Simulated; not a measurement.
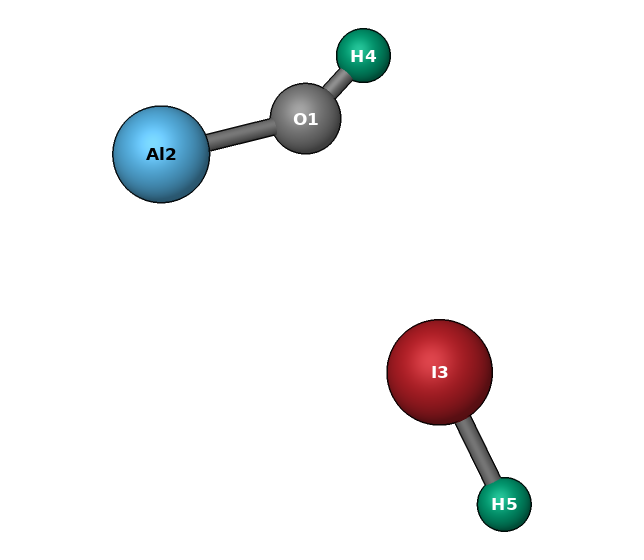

The questions are on Mulliken charges. The geometry was computed by an optimisation with PBE0-D4/def2-TZVP. No frequency run is at hand to confirm it as a minimum. Method: RKS PBE0-D4/def2-TZVP, core potentials on I.

### Which atom carries the highest charge (most positive or least negative)?

H4 (0.31 e).

### And the lowest?

O1 (−0.57 e).

Give the Mulliken charges atom by atom.

```tsv
atom	value (e)
O1	−0.57
Al2	0.28
I3	−0.14
H4	0.31
H5	0.12
```

Mulliken values depend strongly on the basis set and can even reverse the polarity of a bond.

Run time: the PBE0-D4/def2-TZVP run behind this (5 atoms in its input) needed 25 s (wall time) on 2 threads of Arm Neoverse V1. The host was shared with other jobs. The program was a development build.
